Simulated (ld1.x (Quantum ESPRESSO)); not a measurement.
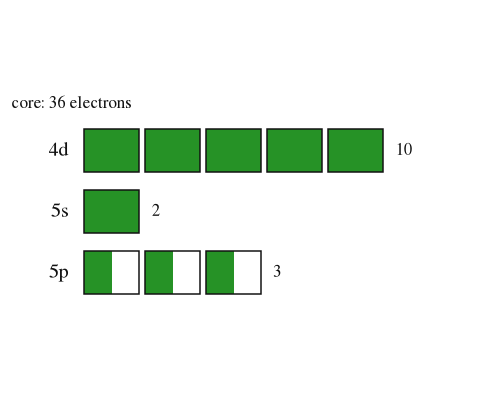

The valence shells of the reference configuration: a box for each of the 2l + 1 orbitals, shaded by the share of the shell that is filled, with the electron count at the right.

**Pseudopotential generation for Sb (part 1 of 2)**

- system: antimony (Sb, Z = 51), core [Kr], reference valence 4d10 5s2 5p3, valence charge 15.
- method: PAW potential, LDA (PZ), fully relativistic, made with ld1.x (Quantum ESPRESSO) 7.5

**The program's output**
```
     Program LD1 v.7.5
     --------------------------- All-electron run ----------------------------

     Sb
     dirac relativistic calculation

     atomic number is 51.00
     dft =PZ   lsd =0 sic =0 latt =0  beta=0.20 tr2=1.0E-14
     Exchange-correlation= PZ
                           (   1   1   0   0   0   0   0)
     mesh =1243 r(mesh) =  98.80758 a.u. xmin = -7.00 dx = 0.01250
     1 Ry =  13.60569312 eV, c = 137.03599908

     n l j   nl                  e(Ry)          e(Ha)          e(eV)
     Spin orbit split results
     1 0 0.5 1S 1( 2.00)     -2223.3443     -1111.6721    -30250.1400
     2 0 0.5 2S 1( 2.00)      -338.2930      -169.1465     -4602.7114
     2 1 0.5 2P 1( 2.00)      -316.6539      -158.3269     -4308.2956
     2 1 1.5 2P 1( 4.00)      -298.1718      -149.0859     -4056.8339
     3 0 0.5 3S 1( 2.00)       -66.2874       -33.1437      -901.8863
     3 1 0.5 3P 1( 2.00)       -57.4288       -28.7144      -781.3580
     3 1 1.5 3P 1( 4.00)       -54.0193       -27.0097      -734.9706
     4 0 0.5 4S 1( 2.00)       -10.9045        -5.4523      -148.3633
     4 1 0.5 4P 1( 2.00)        -7.9036        -3.9518      -107.5340
     4 1 1.5 4P 1( 4.00)        -7.2659        -3.6329       -98.8576
     3 2 1.5 3D 1( 4.00)       -38.3166       -19.1583      -521.3240
     3 2 2.5 3D 1( 6.00)       -37.6072       -18.8036      -511.6725
     4 2 1.5 4D 1( 4.00)        -2.5188        -1.2594       -34.2704
     4 2 2.5 4D 1( 6.00)        -2.4268        -1.2134       -33.0185
     5 0 0.5 5S 1( 2.00)        -0.9611        -0.4805       -13.0764
     5 1 0.5 5P 1( 1.00)        -0.3995        -0.1997        -5.4349
     5 1 1.5 5P 1( 2.00)        -0.3530        -0.1765        -4.8030
     Averaged results
     1 0     1S 1( 2.00)     -2223.3443     -1111.6721    -30250.1400
     2 0     2S 1( 2.00)      -338.2930      -169.1465     -4602.7114
     2 1     2P 1( 6.00)      -304.3325      -152.1662     -4140.6544
     3 0     3S 1( 2.00)       -66.2874       -33.1437      -901.8863
     3 1     3P 1( 6.00)       -55.1558       -27.5779      -750.4331
     4 0     4S 1( 2.00)       -10.9045        -5.4523      -148.3633
     4 1     4P 1( 6.00)        -7.4785        -3.7392      -101.7497
     3 2     3D 1(10.00)       -37.8910       -18.9455      -515.5331
     4 2     4D 1(10.00)        -2.4636        -1.2318       -33.5193
     5 0     5S 1( 2.00)        -0.9611        -0.4805       -13.0764
     5 1     5P 1( 3.00)        -0.3685        -0.1842        -5.0136

     final scf error:  8.5E-15 reached in  35 iterations

     Etot =  -12956.019884 Ry,   -6478.009942 Ha, -176275.630633 eV

     Ekin =   13668.536071 Ry,    6834.268035 Ha,  185969.907216 eV
     Encl =  -31472.149251 Ry,  -15736.074626 Ha, -428200.404636 eV
     Eh   =    5177.681498 Ry,    2588.840749 Ha,   70445.945551 eV
     Exc  =    -330.088201 Ry,    -165.044100 Ha,   -4491.078765 eV

     normalization and overlap integrals

     s(1S/1S) =  1.000000  <r> =   0.0284  <r2> =    0.0011  r(max) =   0.0184
     s(2S/2S) =  1.000000  <r> =   0.1223  <r2> =    0.0177  r(max) =   0.1034
     s(2P/2P) =  1.000000  <r> =   0.1033  <r2> =    0.0131  r(max) =   0.0805
     s(2P/2P) =  1.000000  <r> =   0.1088  <r2> =    0.0144  r(max) =   0.0846
     s(3S/3S) =  1.000000  <r> =   0.3308  <r2> =    0.1252  r(max) =   0.2991
     s(3P/3P) =  1.000000  <r> =   0.3212  <r2> =    0.1199  r(max) =   0.2881
     s(3P/3P) =  1.000000  <r> =   0.3326  <r2> =    0.1284  r(max) =   0.2954
     s(4S/4S) =  1.000000  <r> =   0.7907  <r2> =    0.7078  r(max) =   0.7266
     s(4P/4P) =  1.000000  <r> =   0.8323  <r2> =    0.7916  r(max) =   0.7450
     s(4P/4P) =  1.000000  <r> =   0.8620  <r2> =    0.8492  r(max) =   0.7735
     s(3D/3D) =  1.000000  <r> =   0.3035  <r2> =    0.1094  r(max) =   0.2419
     s(3D/3D) =  1.000000  <r> =   0.3071  <r2> =    0.1118  r(max) =   0.2449
     s(4D/4D) =  1.000000  <r> =   1.0241  <r2> =    1.2407  r(max) =   0.8442
     s(4D/4D) =  1.000000  <r> =   1.0377  <r2> =    1.2744  r(max) =   0.8549
     s(5S/5S) =  1.000000  <r> =   2.2165  <r2> =    5.5998  r(max) =   1.8789
     s(5P/5P) =  1.000000  <r> =   2.8075  <r2> =    9.1780  r(max) =   2.2664
     s(5P/5P) =  1.000000  <r> =   2.9511  <r2> =   10.1514  r(max) =   2.3530

     ------------------------ End of All-electron run ------------------------

     --------------------- Generating PAW atomic setup --------------------

      Generating local potential from pseudized AE potential:
      Matching radius rcloc =   1.1000
      Enforcing V''(0)=0 (lloc=-2)

      Local pseudo, rcloc= 1.098 Estimated cut-off energy=    26.30 Ry

      Computing core charge for nlcc:

       r > 0.96 : true rho core
       r < 0.96 : rho core = a sin(br)/r    a=  16.96  b=   2.64

      Integrated core pseudo-charge :   8.90

     Fully relativistic calculation: |psi|^2

     Wfc 5S LC norm =  0.99991267 SC norm =  0.00008354 missing  0.00000380
     Speed at rcutus      0.733 a.u.,  v/c =  0.005346,  (v/c)^2 =  0.00002857

     Wfc 5P LC norm =  0.99994647 SC norm =  0.00005326 missing  0.00000027
     Speed at rcutus      0.813 a.u.,  v/c =  0.005935,  (v/c)^2 =  0.00003522

     Wfc 5P LC norm =  0.99995169 SC norm =  0.00004182 missing  0.00000649
     Speed at rcutus      0.783 a.u.,  v/c =  0.005710,  (v/c)^2 =  0.00003261

     Wfc 4D LC norm =  0.99963591 SC norm =  0.00036404 missing  0.00000005
     Speed at rcutus      1.004 a.u.,  v/c =  0.007326,  (v/c)^2 =  0.00005367

     Wfc 4D LC norm =  0.99964409 SC norm =  0.00035541 missing  0.00000050
     Speed at rcutus      1.040 a.u.,  v/c =  0.007590,  (v/c)^2 =  0.00005761
      Wfc-us  5S rcutus= 2.051  Estimated cut-off energy=    10.93 Ry
      Wfc-us  5S rcutus= 2.051  Estimated cut-off energy=    13.80 Ry
      Wfc-us  5P rcutus= 2.000  Estimated cut-off energy=    18.21 Ry
      Wfc-us  5P rcutus= 2.000  Estimated cut-off energy=    18.01 Ry
      Wfc-us  5P rcutus= 2.000  Estimated cut-off energy=    19.08 Ry
      Wfc-us  5P rcutus= 2.000  Estimated cut-off energy=    18.76 Ry
      Wfc-us  4D rcutus= 1.409  Estimated cut-off energy=    59.60 Ry
      Wfc-us  4D rcutus= 1.409  Estimated cut-off energy=    59.50 Ry
      Wfc-us  4D rcutus= 1.409  Estimated cut-off energy=   102.08 Ry
      Wfc-us  4D rcutus= 1.409  Estimated cut-off energy=   101.22 Ry

     Required augmentation: BESSEL   radius:    1.000000
     Suggested rho cutoff for augmentation:  98.17 Ry

     Estimated PAW energy = -465.392192 Ryd

     The PAW screened D coefficients
     3.07556     2.73791     0.00000     0.00000     0.00000     0.00000
     0.00000     0.00000     0.00000     0.00000
     2.73791     2.44954     0.00000     0.00000     0.00000     0.00000
     0.00000     0.00000     0.00000     0.00000
     0.00000     0.00000     0.64481     0.00000     0.71682     0.00000
     0.00000     0.00000     0.00000     0.00000
     0.00000     0.00000     0.00000     0.49145     0.00000     0.59216
     0.00000     0.00000     0.00000     0.00000
     0.00000     0.00000     0.71682     0.00000     0.79709     0.00000
     0.00000     0.00000     0.00000     0.00000
     0.00000     0.00000     0.00000     0.59216     0.00000     0.71323
     0.00000     0.00000     0.00000     0.00000
     0.00000     0.00000     0.00000     0.00000     0.00000     0.00000
    -1.76649     0.00000    -0.84676     0.00000
     0.00000     0.00000     0.00000     0.00000     0.00000     0.00000
     0.00000    -1.64709     0.00000    -0.79972
     0.00000     0.00000     0.00000     0.00000     0.00000     0.00000
    -0.84676     0.00000    -2.37313     0.00000
     0.00000     0.00000     0.00000     0.00000     0.00000     0.00000
     0.00000    -0.79972     0.00000    -2.02710

     The PAW descreened D coefficients (US)
    -1.26154    -1.10942     0.00000     0.00000     0.00000     0.00000
     0.00000     0.00000     0.00000     0.00000
    -1.10942    -0.96756     0.00000     0.00000     0.00000     0.00000
     0.00000     0.00000     0.00000     0.00000
     0.00000     0.00000     0.01933     0.00000    -0.01879     0.00000
     0.00000     0.00000     0.00000     0.00000
     0.00000     0.00000     0.00000     0.18687     0.00000     0.17361
     0.00000     0.00000     0.00000     0.00000
     0.00000     0.00000    -0.01879     0.00000    -0.06150     0.00000
     0.00000     0.00000     0.00000     0.00000
     0.00000     0.00000     0.00000     0.17361     0.00000     0.15264
     0.00000     0.00000     0.00000     0.00000
     0.00000     0.00000     0.00000     0.00000     0.00000     0.00000
     3.01035     0.00000    -1.01858     0.00000
     0.00000     0.00000     0.00000     0.00000     0.00000     0.00000
     0.00000     2.84366     0.00000    -0.74369
     0.00000     0.00000     0.00000     0.00000     0.00000     0.00000
    -1.01858     0.00000    -6.24105     0.00000
     0.00000     0.00000     0.00000     0.00000     0.00000     0.00000
     0.00000    -0.74369     0.00000    -5.18836

     ------------------- End of pseudopotential generation -------------------

     --------------------------- All-electron run ----------------------------

     Sb
     dirac relativistic calculation

     atomic number is 51.00
     dft = SLA  PZ   NOGX NOGC   lsd =0 sic =0 latt =0  beta=0.20 tr2=1.0E-14
     Exchange-correlation=  SLA  PZ   NOGX NOGC
                           (   1   1   0   0   0   0   0)
     mesh =1243 r(mesh) =  98.80758 a.u. xmin = -7.00 dx = 0.01250
     1 Ry =  13.60569312 eV, c = 137.03599908

     n l j   nl                  e(Ry)          e(Ha)          e(eV)
     Spin orbit split results
     1 0 0.5 1S 1( 2.00)     -2223.3443     -1111.6721    -30250.1400
     2 0 0.5 2S 1( 2.00)      -338.2930      -169.1465     -4602.7114
     2 1 0.5 2P 1( 2.00)      -316.6539      -158.3269     -4308.2956
     2 1 1.5 2P 1( 4.00)      -298.1718      -149.0859     -4056.8339
     3 0 0.5 3S 1( 2.00)       -66.2874       -33.1437      -901.8863
     3 1 0.5 3P 1( 2.00)       -57.4288       -28.7144      -781.3580
     3 1 1.5 3P 1( 4.00)       -54.0193       -27.0097      -734.9706
     4 0 0.5 4S 1( 2.00)       -10.9045        -5.4523      -148.3633
     4 1 0.5 4P 1( 2.00)        -7.9036        -3.9518      -107.5340
     4 1 1.5 4P 1( 4.00)        -7.2659        -3.6329       -98.8576
     3 2 1.5 3D 1( 4.00)       -38.3166       -19.1583      -521.3240
     3 2 2.5 3D 1( 6.00)       -37.6072       -18.8036      -511.6725
     4 2 1.5 4D 1( 4.00)        -2.5188        -1.2594       -34.2704
     4 2 2.5 4D 1( 6.00)        -2.4268        -1.2134       -33.0185
     5 0 0.5 5S 1( 2.00)        -0.9611        -0.4805       -13.0764
     5 1 0.5 5P 1( 1.00)        -0.3995        -0.1997        -5.4349
     5 1 1.5 5P 1( 2.00)        -0.3530        -0.1765        -4.8030
     Averaged results
     1 0     1S 1( 2.00)     -2223.3443     -1111.6721    -30250.1400
     2 0     2S 1( 2.00)      -338.2930      -169.1465     -4602.7114
     2 1     2P 1( 6.00)      -304.3325      -152.1662     -4140.6544
     3 0     3S 1( 2.00)       -66.2874       -33.1437      -901.8863
     3 1     3P 1( 6.00)       -55.1558       -27.5779      -750.4331
     4 0     4S 1( 2.00)       -10.9045        -5.4523      -148.3633
     4 1     4P 1( 6.00)        -7.4785        -3.7392      -101.7497
     3 2     3D 1(10.00)       -37.8910       -18.9455      -515.5331
     4 2     4D 1(10.00)        -2.4636        -1.2318       -33.5193
     5 0     5S 1( 2.00)        -0.9611        -0.4805       -13.0764
     5 1     5P 1( 3.00)        -0.3685        -0.1842        -5.0136

     final scf error:  8.5E-15 reached in  35 iterations

     Etot =  -12956.019884 Ry,   -6478.009942 Ha, -176275.630633 eV

     Ekin =   13668.536071 Ry,    6834.268035 Ha,  185969.907216 eV
     Encl =  -31472.149251 Ry,  -15736.074626 Ha, -428200.404636 eV
     Eh   =    5177.681498 Ry,    2588.840749 Ha,   70445.945551 eV
     Exc  =    -330.088201 Ry,    -165.044100 Ha,   -4491.078765 eV

     normalization and overlap integrals

     s(1S/1S) =  1.000000  <r> =   0.0284  <r2> =    0.0011  r(max) =   0.0184
     s(2S/2S) =  1.000000  <r> =   0.1223  <r2> =    0.0177  r(max) =   0.1034
     s(2P/2P) =  1.000000  <r> =   0.1033  <r2> =    0.0131  r(max) =   0.0805
     s(2P/2P) =  1.000000  <r> =   0.1088  <r2> =    0.0144  r(max) =   0.0846
     s(3S/3S) =  1.000000  <r> =   0.3308  <r2> =    0.1252  r(max) =   0.2991
     s(3P/3P) =  1.000000  <r> =   0.3212  <r2> =    0.1199  r(max) =   0.2881
     s(3P/3P) =  1.000000  <r> =   0.3326  <r2> =    0.1284  r(max) =   0.2954
     s(4S/4S) =  1.000000  <r> =   0.7907  <r2> =    0.7078  r(max) =   0.7266
     s(4P/4P) =  1.000000  <r> =   0.8323  <r2> =    0.7916  r(max) =   0.7450
     s(4P/4P) =  1.000000  <r> =   0.8620  <r2> =    0.8492  r(max) =   0.7735
     s(3D/3D) =  1.000000  <r> =   0.3035  <r2> =    0.1094  r(max) =   0.2419
     s(3D/3D) =  1.000000  <r> =   0.3071  <r2> =    0.1118  r(max) =   0.2449
     s(4D/4D) =  1.000000  <r> =   1.0241  <r2> =    1.2407  r(max) =   0.8442
     s(4D/4D) =  1.000000  <r> =   1.0377  <r2> =    1.2744  r(max) =   0.8549
     s(5S/5S) =  1.000000  <r> =   2.2165  <r2> =    5.5998  r(max) =   1.8789
     s(5P/5P) =  1.000000  <r> =   2.8075  <r2> =    9.1780  r(max) =   2.2664
     s(5P/5P) =  1.000000  <r> =   2.9511  <r2> =   10.1514  r(max) =   2.3530

     ------------------------ End of All-electron run ------------------------

     Computing logarithmic derivative in   2.25228
     Computing logarithmic derivative in   2.25228
     Computing the partial wave expansion
     R is outside the sphere for l=    0 j= 0.50
     R is outside the sphere for l=    0 j= 0.50
     R is outside the sphere for l=    1 j= 0.50
     R is outside the sphere for l=    1 j= 0.50
     R is outside the sphere for l=    1 j= 1.50
     R is outside the sphere for l=    1 j= 1.50
     R is outside the sphere for l=    2 j= 1.50
     R is outside the sphere for l=    2 j= 1.50
     R is outside the sphere for l=    2 j= 2.50
     R is outside the sphere for l=    2 j= 2.50

     ---------------------- Testing the pseudopotential ----------------------

     Sb
     dirac relativistic calculation

     atomic number is 51.00   valence charge is 15.00
     dft = SLA  PZ   NOGX NOGC   lsd =0 sic =0 latt =0  beta=0.20 tr2=1.0E-14
     mesh =1243 r(mesh) =  98.80758 xmin = -7.00 dx = 0.01250

     n l  j  nl             e AE (Ry)       e PS (Ry)    De AE-PS (Ry)
     3 2 1.5 4D   1( 4.00)       -2.51883       -2.51884        0.00001
     3 2 2.5 4D   1( 6.00)       -2.42682       -2.42684        0.00002
     1 0 0.5 5S   1( 2.00)       -0.96110       -0.96110        0.00000
     2 1 0.5 5P   1( 1.00)       -0.39946       -0.39945       -0.00000
     2 1 1.5 5P   1( 2.00)       -0.35302       -0.35302        0.00000

     eps = 6.6E-15  iter =  5

     Etot =  -12956.019884 Ry,   -6478.009942 Ha, -176275.630633 eV
     Etotps =  -465.392274 Ry,    -232.696137 Ha,   -6331.984465 eV

     Ekin =     296.888162 Ry,     148.444081 Ha,    4039.369223 eV
     Encl =    -572.714301 Ry,    -286.357151 Ha,   -7792.175033 eV
     Ehrt =     140.522048 Ry,      70.261024 Ha,    1911.899857 eV
     Ecxc =    -330.088182 Ry,    -165.044091 Ha,   -4491.078512 eV
     (Ecc =     -15.478073 Ry,      -7.739036 Ha,    -210.589910 eV)

     ---------------------- End of pseudopotential test ----------------------
```

**Output of the test run (extracts)**
```
     ---------------------- Testing the pseudopotential ----------------------

     Sb
     dirac relativistic calculation

     atomic number is 51.00   valence charge is 15.00
     dft =SLA  PZ   NOGX NOGC   lsd =0 sic =0 latt =0  beta=0.20 tr2=1.0E-14
     mesh =1243 r(mesh) =  98.80758 xmin = -7.00 dx = 0.01250

     n l  j  nl             e AE (Ry)       e PS (Ry)    De AE-PS (Ry)
     3 2 1.5 4D   1( 4.00)       -2.51883       -2.51884        0.00001
     3 2 2.5 4D   1( 6.00)       -2.42682       -2.42684        0.00002
     1 0 0.5 5S   1( 2.00)       -0.96110       -0.96110        0.00000
     2 1 0.5 5P   1( 1.00)       -0.39946       -0.39945       -0.00000
     2 1 1.5 5P   1( 2.00)       -0.35302       -0.35302        0.00000

     eps = 6.6E-15  iter =  5

     Etot =  -12956.019884 Ry,   -6478.009942 Ha, -176275.630633 eV
     Etotps =  -465.392274 Ry,    -232.696137 Ha,   -6331.984465 eV

     Ekin =     296.888162 Ry,     148.444081 Ha,    4039.369223 eV
     Encl =    -572.714301 Ry,    -286.357151 Ha,   -7792.175033 eV
     Ehrt =     140.522048 Ry,      70.261024 Ha,    1911.899857 eV
     Ecxc =    -330.088182 Ry,    -165.044091 Ha,   -4491.078512 eV
     (Ecc =     -15.478073 Ry,      -7.739036 Ha,    -210.589910 eV)

     ---------------------- End of pseudopotential test ----------------------

     ---------------------- Testing the pseudopotential ----------------------

     Sb
     dirac relativistic calculation

     atomic number is 51.00   valence charge is 15.00
     dft =SLA  PZ   NOGX NOGC   lsd =0 sic =0 latt =0  beta=0.20 tr2=1.0E-14
     mesh =1243 r(mesh) =  98.80758 xmin = -7.00 dx = 0.01250

     n l  j  nl             e AE (Ry)       e PS (Ry)    De AE-PS (Ry)
     3 2 1.5 4D   1( 4.00)       -3.14693       -3.14740        0.00048
     3 2 2.5 4D   1( 6.00)       -3.05470       -3.05518        0.00048
     1 0 0.5 5S   1( 2.00)       -1.53941       -1.53943        0.00002
     2 1 0.5 5P   1( 0.67)       -0.93781       -0.93783        0.00002
     2 1 1.5 5P   1( 1.33)       -0.88164       -0.88166        0.00002

     eps = 5.5E-15  iter = 13

     Etot =  -12955.392335 Ry,   -6477.696168 Ha, -176267.092403 eV
     Etotps =  -464.764716 Ry,    -232.382358 Ha,   -6323.446106 eV
     dEtot_ae =       0.627548 Ry
     dEtot_ps =       0.627558 Ry,   Delta E=      -0.000010 Ry

     Ekin =     296.198674 Ry,     148.099337 Ha,    4029.988256 eV
     Encl =    -562.978298 Ry,    -281.489149 Ha,   -7659.709963 eV
     Ehrt =     131.613893 Ry,      65.806947 Ha,    1790.698241 eV
     Ecxc =    -329.598985 Ry,    -164.799492 Ha,   -4484.422640 eV
     (Ecc =     -15.478073 Ry,      -7.739036 Ha,    -210.589910 eV)

     ---------------------- End of pseudopotential test ----------------------

     ---------------------- Testing the pseudopotential ----------------------

     Sb
     dirac relativistic calculation

     atomic number is 51.00   valence charge is 15.00
     dft =SLA  PZ   NOGX NOGC   lsd =0 sic =0 latt =0  beta=0.20 tr2=1.0E-14
     mesh =1243 r(mesh) =  98.80758 xmin = -7.00 dx = 0.01250

     n l  j  nl             e AE (Ry)       e PS (Ry)    De AE-PS (Ry)
     3 2 1.5 4D   1( 4.00)       -3.87445       -3.87605        0.00161
     3 2 2.5 4D   1( 6.00)       -3.78182       -3.78340        0.00158
     1 0 0.5 5S   1( 2.00)       -2.19089       -2.19101        0.00011
     2 1 0.5 5P   1( 0.33)       -1.54608       -1.54619        0.00011
     2 1 1.5 5P   1( 0.67)       -1.47949       -1.47960        0.00011

     eps = 3.2E-15  iter = 13

     Etot =  -12954.196168 Ry,   -6477.098084 Ha, -176250.817714 eV
     Etotps =  -463.568497 Ry,    -231.784249 Ha,   -6307.170712 eV
     dEtot_ae =       1.823716 Ry
     dEtot_ps =       1.823777 Ry,   Delta E=      -0.000061 Ry

     Ekin =     294.782889 Ry,     147.391445 Ha,    4010.725526 eV
     Encl =    -551.292143 Ry,    -275.646071 Ha,   -7500.711715 eV
     Ehrt =     121.965012 Ry,      60.982506 Ha,    1659.418521 eV
     Ecxc =    -329.024255 Ry,    -164.512127 Ha,   -4476.603044 eV
     (Ecc =     -15.478073 Ry,      -7.739036 Ha,    -210.589910 eV)

     ---------------------- End of pseudopotential test ----------------------

     ---------------------- Testing the pseudopotential ----------------------

     Sb
     dirac relativistic calculation

     atomic number is 51.00   valence charge is 15.00
     dft =SLA  PZ   NOGX NOGC   lsd =0 sic =0 latt =0  beta=0.20 tr2=1.0E-14
     mesh =1243 r(mesh) =  98.80758 xmin = -7.00 dx = 0.01250

     n l  j  nl             e AE (Ry)       e PS (Ry)    De AE-PS (Ry)
     3 2 1.5 4D   1( 4.00)       -4.68050       -4.68421        0.00371
     3 2 2.5 4D   1( 6.00)       -4.58726       -4.59089        0.00363
     1 0 0.5 5S   1( 2.00)       -2.89495       -2.89533        0.00038
     2 1 0.5 5P   1( 0.00)       -2.20422       -2.20459        0.00037
     2 1 1.5 5P   1( 0.00)       -2.12628       -2.12664        0.00036

     eps = 9.7E-16  iter = 13

     Etot =  -12952.372527 Ry,   -6476.186263 Ha, -176226.005814 eV
     Etotps =  -461.744646 Ry,    -230.872323 Ha,   -6282.355951 eV
     dEtot_ae =       3.647357 Ry
     dEtot_ps =       3.647628 Ry,   Delta E=      -0.000272 Ry

     Ekin =     292.536897 Ry,     146.268449 Ha,    3980.167254 eV
     Encl =    -537.870209 Ry,    -268.935105 Ha,   -7318.097006 eV
     Ehrt =     111.983192 Ry,      55.991596 Ha,    1523.608940 eV
     Ecxc =    -328.394526 Ry,    -164.197263 Ha,   -4468.035140 eV
     (Ecc =     -15.478073 Ry,      -7.739036 Ha,    -210.589910 eV)

     ---------------------- End of pseudopotential test ----------------------
```

(Continued in part 2.) Outcome of the run: generated.

Run time: the run behind this took 2.2 s (wall time) on one thread (processor not recorded).
